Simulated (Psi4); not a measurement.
# BH2SClO (SMILES OB(S)Cl) at revPBE/def2-SVPD

Aim: the vertical electron affinity of BH2SClO at revPBE/def2-SVPD, from 2 runs. 

The results are computed with Psi4 1.11.

1 further run of the same task is left out (set aside as unsound or not needed).

**1. The molecule**

BH2SClO: 6 atoms, total charge 0, spin state singlet. As SMILES, `OB(S)Cl`. The coordinates come from a PBE0-D4/def2-TZVP relaxation. This is one conformer, not always the lowest.

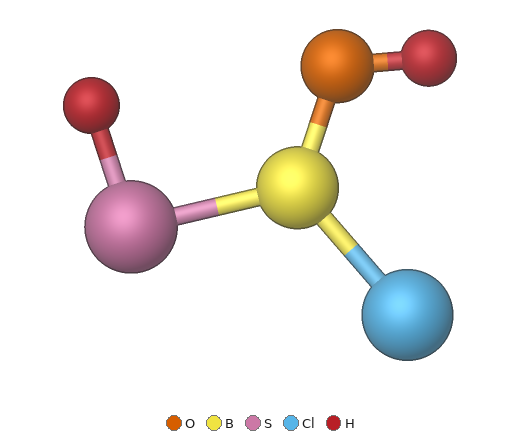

The structure, seen from a chosen angle (oxygen orange, boron yellow, sulfur pink, chlorine blue, hydrogen red).

**2. Energy and forces at revPBE/def2-SVPD**

Input file calc.in:

```
memory 1600 mb

molecule {
  O      0.301700     0.908000    -0.627200
  B     -0.232300    -0.218400    -0.112900
  S      0.333000    -0.896100     1.455800
  Cl    -1.520700    -1.084000    -0.964300
  H     -0.088300     1.162600    -1.468700
  H      1.248600     0.063900     1.671200
  symmetry c1
}

set {
  basis def2-SVPD
  puream true
  e_convergence 1e-09
  d_convergence 1e-08
  scf_type pk
  dft_radial_points 99
  dft_spherical_points 590
}

gradient("revpbe")
```

Command:

```console
$ psi4 -n 1 calc.in calc.out
```

calc.out:

```text
Psi4 1.11 release

gradient() will perform analytic gradient computation.

   => Loading Basis Set <=

    Name: DEF2-SVPD
    Role: ORBITAL
    Keyword: BASIS

         ---------------------------------------------------------
                                   SCF
                              RKS Reference
                        1 Threads,   1525 MiB Core
         ---------------------------------------------------------

  ==> Geometry <==

    Molecular point group: c1
    Full point group: C1

    Geometry (in Angstrom), charge = 0, multiplicity = 1:

       Center              X                  Y                   Z               Mass
    ------------   -----------------  -----------------  -----------------  -----------------
         O            0.709083572947     1.462407269243    -0.645474131003    15.994914619570
         B            0.175083572947     0.336007269243    -0.131174131003    11.009305360000
         S            0.740383572947    -0.341692730757     1.437525868997    31.972071174400
         CL          -1.113316427053    -0.529592730757    -0.982574131003    34.968852682000
         H            0.319083572947     1.717007269243    -1.486974131003     1.007825032230
         H            1.655983572947     0.618307269243     1.652925868997     1.007825032230

  Running in c1 symmetry.

  Rotational constants: A =      0.22810  B =      0.10392  C =      0.07139 [cm^-1]
  Rotational constants: A =   6838.38081  B =   3115.29899  C =   2140.27388 [MHz]
  Nuclear repulsion =  185.660834831533833

  Charge       = 0
  Multiplicity = 1
  Electrons    = 48
  Nalpha       = 24
  Nbeta        = 24

  ==> Algorithm <==

  SCF Algorithm Type is PK.
  DIIS enabled.
  MOM disabled.
  Fractional occupation disabled.
  Guess Type is SAD.
  Energy threshold   = 1.00e-09
  Density threshold  = 1.00e-08
  Integral threshold = 1.00e-12

  ==> Primary Basis <==

  Basis Set: DEF2-SVPD
    Blend: DEF2-SVPD
    Number of shells: 47
    Number of basis functions: 113
    Number of Cartesian functions: 121
    Spherical Harmonics?: true
    Max angular momentum: 2

  ==> DFT Potential <==

   => LibXC <=

    Version 7.1.2

   => Composite Functional: REVPBE <=

    revPBE GGA Exchange-Correlation Functional

    Deriv               =              1
    GGA                 =           TRUE
    Meta                =          FALSE

    Exchange Hybrid     =          FALSE
    MP2 Hybrid          =          FALSE

   => Exchange Functionals <=

    1.0000   XC_GGA_X_PBE_R

   => Correlation Functionals <=

    1.0000     XC_GGA_C_PBE

   => LibXC Density Thresholds  <==

    XC_GGA_C_PBE:  1.00E-12
    XC_GGA_X_PBE_R:  1.00E-15

   => Molecular Quadrature <=

    Radial Scheme          =       TREUTLER
    Pruning Scheme         =           NONE
    Nuclear Scheme         =       TREUTLER

    Blocking Scheme        =         OCTREE
    BS radius alpha        =              1
    Pruning alpha          =              1
    Radial Points          =             99
    Spherical Points       =            590
    Total Points           =         336419
    Total Blocks           =           2499
    Max Points             =            256
    Max Functions          =            111
    Weights Tolerance      =       1.00E-15

  ==> Integral Setup <==

  Using in-core PK algorithm.
   Calculation information:
      Number of atoms:                   6
      Number of AO shells:              47
      Number of primitives:             83
      Number of atomic orbitals:       121
      Number of basis functions:       113

      Integral cutoff                 1.00e-12
      Number of threads:                 1

  Performing in-core PK
  Using 41492922 doubles for integral storage.
  We computed 602088 shell quartets total.
  Whereas there are 636756 unique shell quartets.

  ==> DiskJK: Disk-Based J/K Matrices <==

    J tasked:                  Yes
    K tasked:                   No
    wK tasked:                  No
    Memory [MiB]:             1029
    Schwarz Cutoff:          1E-12

  Cached 11.1% of DFT collocation blocks in 0.105 [GiB].

  Minimum eigenvalue in the overlap matrix is 3.1109762957E-04.
  Reciprocal condition number of the overlap matrix is 3.8368026597E-05.
    Using symmetric orthogonalization.

  ==> Pre-Iterations <==

  SCF Guess: Superposition of Atomic Densities via on-the-fly atomic UHF (no occupation information).

   -------------------------
    Irrep   Nso     Nmo
   -------------------------
     A        113     113
   -------------------------
    Total     113     113
   -------------------------

  ==> Iterations <==

                        Total Energy        Delta E     RMS |[F,P]|

   @RKS iter SAD:  -959.10102813681124   -9.59101e+02   0.00000e+00
   @RKS iter   1:  -959.00907461694135    9.19535e-02   6.95951e-03 ADIIS/DIIS
   @RKS iter   2:  -957.98124187705923    1.02783e+00   1.47329e-02 ADIIS/DIIS
   @RKS iter   3:  -959.26058494227982   -1.27934e+00   1.82472e-03 ADIIS/DIIS
   @RKS iter   4:  -959.27842082237919   -1.78359e-02   9.37148e-04 ADIIS/DIIS
   @RKS iter   5:  -959.28406923379362   -5.64841e-03   2.83518e-04 ADIIS/DIIS
   @RKS iter   6:  -959.28469641615993   -6.27182e-04   5.64903e-05 DIIS
   @RKS iter   7:  -959.28471236565758   -1.59495e-05   2.41011e-05 DIIS
   @RKS iter   8:  -959.28471716299612   -4.79734e-06   3.32620e-06 DIIS
   @RKS iter   9:  -959.28471722969084   -6.66947e-08   1.16523e-06 DIIS
   @RKS iter  10:  -959.28471724067731   -1.09865e-08   2.68513e-07 DIIS
   @RKS iter  11:  -959.28471724128951   -6.12204e-10   3.29055e-08 DIIS
   @RKS iter  12:  -959.28471724129543   -5.91172e-12   6.64249e-09 DIIS
  Energy and wave function converged.

  ==> Post-Iterations <==

   Electrons on quadrature grid:
      Ntotal   =   48.0000002139 ; deviation = 2.139e-07

    Orbital Energies [Eh]
    ---------------------

    Doubly Occupied:

       1A   -100.677445     2A    -88.070963     3A    -18.822052
       4A     -9.197058     5A     -7.699398     6A     -7.019665
       7A     -7.013278     8A     -7.012124     9A     -6.617918
      10A     -5.721391    11A     -5.716819    12A     -5.713000
      13A     -0.966491    14A     -0.773678    15A     -0.689026
      16A     -0.534312    17A     -0.447768    18A     -0.405272
      19A     -0.366640    20A     -0.348948    21A     -0.313770
      22A     -0.301459    23A     -0.291072    24A     -0.248295

    Virtual:

      25A     -0.041001    26A     -0.030776    27A     -0.014225
      28A      0.011502    29A      0.023151    30A      0.037720
      31A      0.043327    32A      0.046541    33A      0.071855
      34A      0.074666    35A      0.093513    36A      0.094863
      37A      0.101527    38A      0.113212    39A      0.126995
      40A      0.131893    41A      0.136377    42A      0.153970
      43A      0.160389    44A      0.183589    45A      0.219481
      46A      0.228504    47A      0.243157    48A      0.246845
      49A      0.268852    50A      0.282849    51A      0.293951
      52A      0.298301    53A      0.302582    54A      0.317695
      55A      0.322925    56A      0.329694    57A      0.331997
      58A      0.333822    59A      0.348652    60A      0.362540
      61A      0.384675    62A      0.390315    63A      0.393010
      64A      0.414540    65A      0.449784    66A      0.496837
      67A      0.527688    68A      0.542051    69A      0.543388
      70A      0.575777    71A      0.608958    72A      0.648156
      73A      0.712138    74A      0.742213    75A      0.751941
      76A      0.763538    77A      0.822354    78A      0.850968
      79A      0.867057    80A      0.870877    81A      0.898431
      82A      0.898950    83A      0.936956    84A      0.951607
      85A      0.977370    86A      0.997333    87A      0.999485
      88A      1.067477    89A      1.132366    90A      1.141591
      91A      1.202822    92A      1.234321    93A      1.246021
      94A      1.294118    95A      1.329209    96A      1.388812
      97A      1.409280    98A      1.446960    99A      1.544542
     100A      1.630802   101A      1.658911   102A      1.708470
     103A      1.743862   104A      1.830367   105A      1.863890
     106A      1.969430   107A      2.205596   108A      2.236255
     109A      2.797724   110A      2.896777   111A      3.000935
     112A      3.275887   113A      3.753148

    Final Occupation by Irrep:
              A
    DOCC [    24 ]
    NA   [    24 ]
    NB   [    24 ]

  @RKS Final Energy:  -959.28471724129543

   => Energetics <=

    Nuclear Repulsion Energy =            185.6608348315338333
    One-Electron Energy =               -1692.0767938055319064
    Two-Electron Energy =                 614.2659509155529349
    DFT Exchange-Correlation Energy =     -67.1347091828501590
    Empirical Dispersion Energy =           0.0000000000000000
    VV10 Nonlocal Energy =                  0.0000000000000000
    Total Energy =                       -959.2847172412954251

Computation Completed

Properties will be evaluated at   0.000000,   0.000000,   0.000000 [a0]

Properties computed using the SCF density matrix

 Multipole Moments:

 ------------------------------------------------------------------------------------
     Multipole            Electronic (a.u.)      Nuclear  (a.u.)        Total (a.u.)
 ------------------------------------------------------------------------------------

 L = 1.  Multiply by 2.5417464519 to convert [e a0] to [Debye]
 Dipole X            :         -2.5261013            2.7267076            0.2006063
 Dipole Y            :         -1.8288923            2.3516676            0.5227754
 Dipole Z            :         -1.5208771            1.2149838           -0.3058933
 Magnitude           :                                                    0.6380499

 ------------------------------------------------------------------------------------

	total time  =         25 seconds =       0.42 minutes

         ------------------------------------------------------------
                                   SCF GRAD
         ------------------------------------------------------------

  ==> Geometry <==

    Molecular point group: c1
    Full point group: C1

    Geometry (in Angstrom), charge = 0, multiplicity = 1:

       Center              X                  Y                   Z               Mass
    ------------   -----------------  -----------------  -----------------  -----------------
         O            0.709083572947     1.462407269243    -0.645474131003    15.994914619570
         B            0.175083572947     0.336007269243    -0.131174131003    11.009305360000
         S            0.740383572947    -0.341692730757     1.437525868997    31.972071174400
         CL          -1.113316427053    -0.529592730757    -0.982574131003    34.968852682000
         H            0.319083572947     1.717007269243    -1.486974131003     1.007825032230
         H            1.655983572947     0.618307269243     1.652925868997     1.007825032230

  Nuclear repulsion =  185.660834831533833

  ==> Basis Set <==

  Basis Set: DEF2-SVPD
    Blend: DEF2-SVPD
    Number of shells: 47
    Number of basis functions: 113
    Number of Cartesian functions: 121
    Spherical Harmonics?: true
    Max angular momentum: 2

  ==> DirectJKGrad: Integral-Direct SCF Gradients <==

    Gradient:                    1
    J tasked:                  Yes
    K tasked:                   No
    wK tasked:                  No
    Integrals threads:           1
    Schwarz Cutoff:          1E-12

  ==> DFT Potential <==

   => LibXC <=

    Version 7.1.2

   => Composite Functional: REVPBE <=

    revPBE GGA Exchange-Correlation Functional

    Deriv               =              1
    GGA                 =           TRUE
    Meta                =          FALSE

    Exchange Hybrid     =          FALSE
    MP2 Hybrid          =          FALSE

   => Exchange Functionals <=

    1.0000   XC_GGA_X_PBE_R

   => Correlation Functionals <=

    1.0000     XC_GGA_C_PBE

   => LibXC Density Thresholds  <==

    XC_GGA_C_PBE:  1.00E-12
    XC_GGA_X_PBE_R:  1.00E-15

   => Molecular Quadrature <=

    Radial Scheme          =       TREUTLER
    Pruning Scheme         =           NONE
    Nuclear Scheme         =       TREUTLER

    Blocking Scheme        =         OCTREE
    BS radius alpha        =              1
    Pruning alpha          =              1
    Radial Points          =             99
    Spherical Points       =            590
    Total Points           =         336419
    Total Blocks           =           2499
    Max Points             =            256
    Max Functions          =            111
    Weights Tolerance      =       1.00E-15

  -Total Gradient:
     Atom            X                  Y                   Z
    ------   -----------------  -----------------  -----------------
       1       -0.010248172596    -0.010052183652    -0.003185915079
       2        0.000777086305     0.003606989004    -0.002994187618
       3        0.003216966472     0.010876207129    -0.007714386859
       4        0.009291869721     0.006407625451     0.005961252975
       5        0.003904193613    -0.003888492373     0.009938108960
       6       -0.006944373229    -0.006953804667    -0.002004160541

	total time  =         10 seconds =       0.17 minutes

    Psi4 run time: 0:00:35.24
```

Run time: 37 s. Hardware: 1 thread of Intel Xeon Platinum 8259CL at 2.50GHz (Skylake/Cascade Lake), shared host; peak memory 0.64 GiB.

(Part 1 of 2 ends here.)
